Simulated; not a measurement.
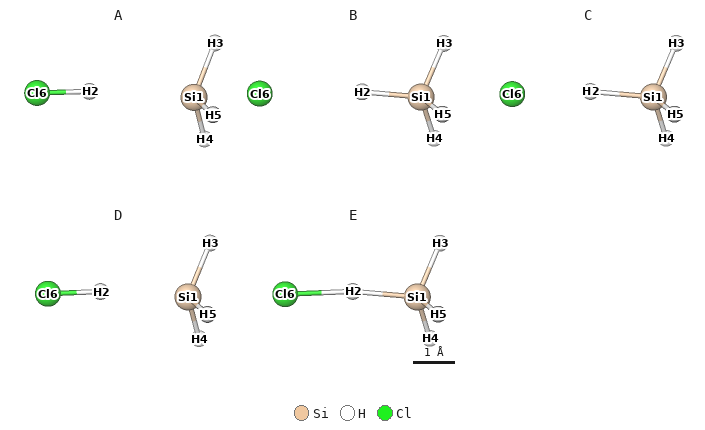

5 geometries from one relaxation of SiH$_{4}$Cl (multiplicity 2), in shuffled order. The picture is a ball-and-stick view, seen at a tilt.

The run was meant to prepare an end point of a later path (reaction) calculation, from a guessed geometry; whether the relaxed structure still is that end point isn't judged here.

The calculation used UKS revPBE/def2-SVP. (collinear spin; force threshold 0.03 eV/Å; at most 50 steps)

### Put them in the order of the run, from the start to the converged end.

B, C, E, D, A. They are steps 0, 3, 4, 7, 13, at +11.1 kcal/mol, +6.55 kcal/mol, +3.93 kcal/mol, +0.53 kcal/mol relative to the last. The atom that moves furthest after the best rigid fit is H2 (0.94 Å). By element the largest moves are H 0.94 Å, Cl 0.31 Å, Si 0.20 Å. Some distances before and after: H2–Cl6 2.564 → 1.314 Å, Si1–H2 1.481 → 2.619 Å. New bonds form, among them: H2–Cl6 (2.56 → 1.31 Å). Bonds break, among them: Si1–H2 (1.48 → 2.62 Å). Among the angles between lasting bonds that change: H3–Si1–H4 110.4° → 112.5°. The energy falls by 11.1 kcal/mol in 11 accepted moves (13 points after the start). The largest force component goes from 0.82 to 0.027 eV/Å. The line search rejected the trial steps at points 8, 11 of the run, counted from 0. The forces were under the threshold at step 10 (counted from 0), but the run went on from there.

Limits of the set-up: the start holds two separate molecules, 2.6 Å apart at their closest, whose relative position is a soft coordinate and is computed without a dispersion correction.

Cost: the revPBE/def2-SVP relaxation behind this (6 atoms in its input) took 16 s (wall time) on one thread of Intel Xeon 6975P-C (Granite Rapids), with a peak memory of 0.14 GiB. The command was `dft run input.yaml --threads 1 --pin off --max-ram 2048MiB --backend cpu --events-out ev --progress --plain --runs-dir out`. The host was shared with other jobs. The program was a development build.
